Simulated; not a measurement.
# Bands of tetragonal CuI monolayer along high-symmetry lines

Tetragonal CuI monolayer, with a = 3.997 Å in the plane. The bands below were calculated with the PBE functional (a plane-wave cutoff of 420 eV and 10 × 10 × 1 k-points). Zero is the top of the valence band.

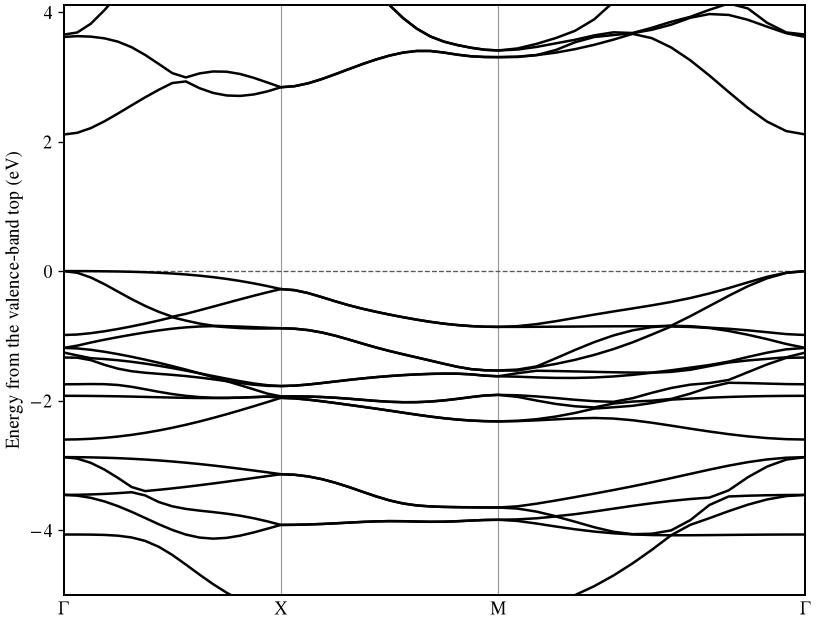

**Where on the path does the valence band peak?** At Γ.

**Where does the lowest empty state lie?** At Γ.

**Is the gap on this path direct, and how large is it?** Direct, 2.11 eV.

PBE as a rule gives too small a gap, so the measured one is probably larger. Spin–orbit coupling is left out.

Measured cost: 40 s on 2 threads of Arm Neoverse V1, shared host (SCF, bands and DOS, PBE-D3(BJ), CuI, 4 atoms, k-mesh 10×10×1, cutoff 420 eV).
